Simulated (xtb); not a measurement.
# GFN1-xTB run of C8H5NO2RuS (RuCp(CO)2(SCN))

We compute a structure relaxation of C8H5NO2RuS (RuCp(CO)2(SCN)). 

Program for the calculation: xtb 6.7.1.

6 further runs of the same task are left out: 6 set aside as unsound or not needed.

## Step 1: The molecule

The species is C8H5NO2RuS (18 atoms), meant as a singlet with charge 0. As SMILES, `N#C[S][Ru+]1234(<-[C-]#[O+])(<-[C-]#[O+])<-[cH]5[cH]->1[cH]->2[cH-]->3[cH]->45`. The shape comes from GFN2-xTB, which is rough for such elements, and wasn't checked as a minimum. This is one conformer, not always the lowest. The run starts from this shape.

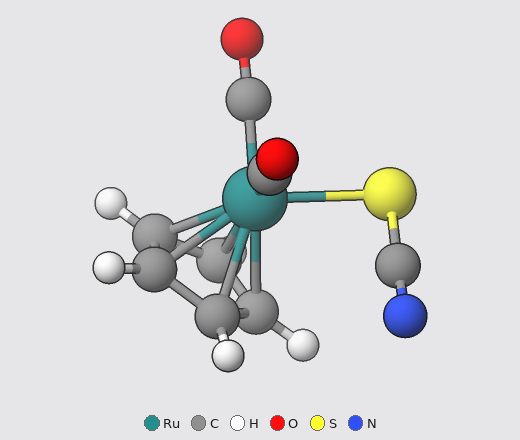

The structure, seen from a chosen angle (ruthenium teal, carbon grey, hydrogen white, oxygen red, sulfur yellow, nitrogen blue).

## Step 2: A structure relaxation at GFN1-xTB

Contents of detailed.inp:

```
$chrg 0
$spin 0
$end
```

Contents of mol.coord:

```
$coord
     -0.111229279695      0.692830289072     -1.162861868050  ru
      1.503277132140     -1.109949536560      2.352066518277  c
     -1.064860671227     -1.787473044022      2.219917970382  c
     -2.550903501110      0.456387756358      2.285075727159  c
     -0.875510113539      2.527527588948      2.603494579158  c
      1.638997262410      1.578337053810      2.588773612647  c
      3.063170458973     -2.409948829474      2.580307639609  h
     -1.792027283983     -3.699554628702      2.233183847777  h
     -4.579807954814      0.520921903514      2.531325938459  h
     -1.416330833146      4.461435510368      2.995310393838  h
      3.320777924282      2.652457383047      3.040342567388  h
      2.718541105625      0.638954197258     -3.243147975083  c
      4.495167121692      0.589367783748     -4.459432400676  o
     -1.521531886504      3.205599116986     -3.151987586831  c
     -2.407265418377      4.803910575934     -4.297104926570  o
     -2.125185999754     -2.548295679058     -3.851677581735  s
      0.105030978007     -4.560287083947     -2.946555459823  c
      1.599690959018     -6.012239254542     -2.317049893187  n
$end
```

Launch:

```bash
xtb -o vtight -I detailed.inp --gfn1 -- mol.coord > out.txt
```

Standard output:

```text
* xtb version 6.7.1
[...]
          :  # basis functions                  74          :
[...]
          :  # electrons                        68          :
[...]
          :  Hamiltonian                  GFN1-xTB          :
[...]
          :  net charge                          0          :
          :  unpaired electrons                  0          :
[...]
   *** convergence criteria satisfied after 13 iterations ***
[...]
   *** GEOMETRY OPTIMIZATION CONVERGED AFTER 58 ITERATIONS ***
[...]
   *** convergence criteria satisfied after 3 iterations ***
[...]
         ::                     SUMMARY                     ::
         :::::::::::::::::::::::::::::::::::::::::::::::::::::
         :: total energy             -39.157025012978 Eh    ::
         :: gradient norm              0.000120587114 Eh/a0 ::
         :: HOMO-LUMO gap              2.065400364046 eV    ::
         ::.................................................::
         :: SCC energy               -39.672244548793 Eh    ::
         :: -> electrostatic           0.073311476415 Eh    ::
         :: repulsion energy           0.527842337955 Eh    ::
         :: dispersion energy         -0.012622802139 Eh    ::
         :: halogen bond corr.         0.000000000000 Eh    ::
         :: add. restraining           0.000000000000 Eh    ::
         :: total charge               0.000000000000 e     ::
         :::::::::::::::::::::::::::::::::::::::::::::::::::::
[...]
        34        2.0000           -0.4114896             -11.1972 (HOMO)
        35                         -0.3355875              -9.1318 (LUMO)
[...]
     #   Z sym  total        # sym  WBO       # sym  WBO       # sym  WBO
 ---------------------------------------------------------------------------
     1  44 ru   5.509 --    12 c    1.222    14 c    1.214    16 s    0.762
                             2 c    0.391     4 c    0.367     5 c    0.354
                             6 c    0.341     3 c    0.307    13 o    0.202
                            15 o    0.201
     2   6 c    3.992 --     3 c    1.280     6 c    1.258     7 h    0.960
                             1 ru   0.391
     3   6 c    3.986 --     4 c    1.321     2 c    1.280     8 h    0.961
                             1 ru   0.307
     4   6 c    3.993 --     3 c    1.321     5 c    1.238     9 h    0.962
                             1 ru   0.367
     5   6 c    3.981 --     6 c    1.319     4 c    1.238    10 h    0.963
                             1 ru   0.354
     6   6 c    3.989 --     5 c    1.319     2 c    1.258    11 h    0.962
[...]
          | TOTAL ENERGY              -39.157025012978 Eh   |
          | GRADIENT NORM               0.000120587114 Eh/α |
          | HOMO-LUMO GAP               2.065400364046 eV   |
           -------------------------------------------------
[...]
```

Standard error:

```text
normal termination of xtb
```

Wall time 4.2 s (1 thread of Intel Xeon at 2.50GHz (Skylake/Cascade Lake), shared host).

Steps, from the record of the run:

```csv
step,energy from the first frame kept (eV)
0,0.0000
3,-0.0431
6,-0.0992
9,-0.1084
12,-0.1104
15,-0.1114
18,-0.1121
21,-0.1126
24,-0.1097
27,-0.1127
30,-0.1129
33,-0.1131
36,-0.1134
39,-0.1136
42,-0.1137
45,-0.1137
48,-0.1133
51,-0.1138
54,-0.1138
57,-0.1139
```

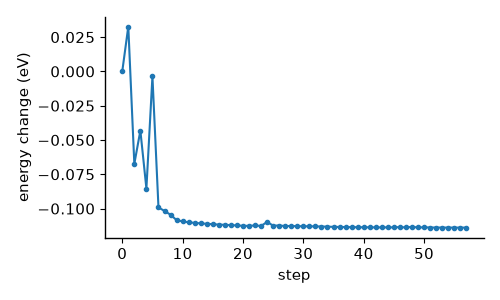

Energy along the run.

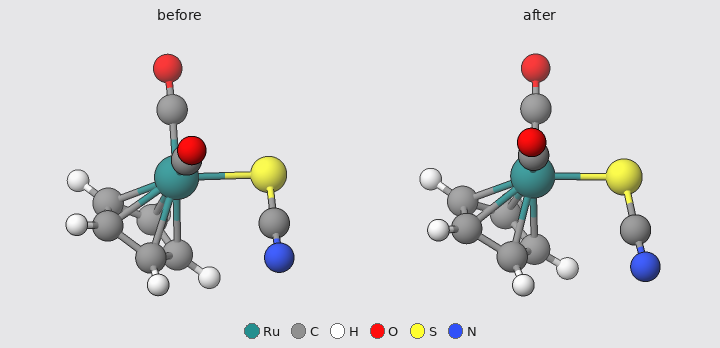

Before and after, at one scale.

After the run. Some bond lengths: Ru1–C2 2.215 Å, Ru1–C3 2.263 Å, C2–C3 1.417 Å, Ru1–C4 2.236 Å, C3–C4 1.409 Å, Ru1–C5 2.245 Å, C4–C5 1.428 Å, Ru1–C6 2.245 Å, C2–C6 1.424 Å, C5–C6 1.411 Å, Ru1–C12 1.874 Å, C12–O13 1.137 Å, Ru1–C14 1.875 Å, C14–O15 1.137 Å, Ru1–S16 2.422 Å, S16–C17 1.661 Å. Some angles: Ru1–C2–C3 73.4°, Ru1–C2–C6 72.6°, C3–C2–C6 107.6°, C2–Ru1–C3 36.9°, C2–Ru1–C4 62.0°, C2–Ru1–C5 61.9°, C2–Ru1–C6 37.2°, C2–Ru1–C12 103.9°, C2–Ru1–C14 161.0°, C2–Ru1–S16 103.7°.

## Step 3: Summary of results

At GFN1-xTB:

| quantity | value |
| --- | --- |
| total energy at the end | -39.15703 Eh |
| dipole moment | 6.91 D |
| HOMO energy | -11.20 eV |
| LUMO energy | -9.13 eV |
| HOMO–LUMO gap | 2.07 eV |
| dispersion energy | -33.14 kJ/mol |

In words: At the final geometry: Some bond lengths: Ru1–C2 2.215 Å, Ru1–C3 2.263 Å, C2–C3 1.417 Å, Ru1–C4 2.236 Å, C3–C4 1.409 Å, Ru1–C5 2.245 Å, C4–C5 1.428 Å, Ru1–C6 2.245 Å, C2–C6 1.424 Å, C5–C6 1.411 Å, Ru1–C12 1.874 Å, C12–O13 1.137 Å, Ru1–C14 1.875 Å, C14–O15 1.137 Å, Ru1–S16 2.422 Å, S16–C17 1.661 Å. Some angles: Ru1–C2–C3 73.4°, Ru1–C2–C6 72.6°, C3–C2–C6 107.6°, C2–Ru1–C3 36.9°, C2–Ru1–C4 62.0°, C2–Ru1–C5 61.9°, C2–Ru1–C6 37.2°, C2–Ru1–C12 103.9°, C2–Ru1–C14 161.0°, C2–Ru1–S16 103.7°. The optimisation took 58 steps and changed the energy by -0.114 eV.
